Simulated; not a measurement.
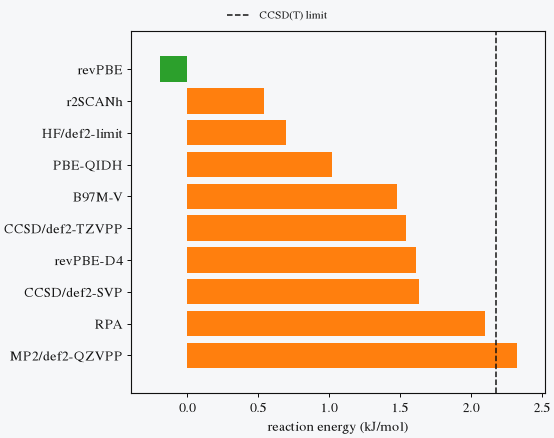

Electronic reaction energy of C₂H₅AlCl₂O (CC[O][Al]([Cl])[Cl]) + CH₄O (CO) → CH₃AlCl₂O (C[O][Al]([Cl])[Cl]) + C₂H₆O (CCO) (SMILES in brackets) at several levels (functionals in def2-TZVPP unless a basis is named), isolated molecules at PBE0-D4 triple-zeta geometries, minima by their frequencies, no zero-point or thermal terms. The line is frozen-core CCSD(T) at the basis limit (MP2 extrapolated from triple and quadruple zeta, plus CCSD(T) less MP2 in a smaller set). PBE-QIDH and RPA hold a correlation term that converges slowly with the basis, so part of the distance to the limit is basis error. No dispersion term is added to revPBE, r2SCANh and PBE-QIDH. The distance of CCSD/def2-TZVPP, CCSD/def2-SVP and MP2/def2-QZVPP to the limit includes basis error.

### What range do the values span, the line included?

From −0.2 kJ/mol (revPBE) to 2.3 kJ/mol (MP2/def2-QZVPP).

### What do zero-point energy and temperature add?

Zero-point change 0.6 kJ/mol; at 298.15 K and 1 bar the CCSD(T) limit plus thermal terms gives an enthalpy of reaction of 2.2 and a free energy of 3.2 kJ/mol (harmonic PBE0-D4 modes, ideal gas).

Note: one conformer of each flexible molecule.
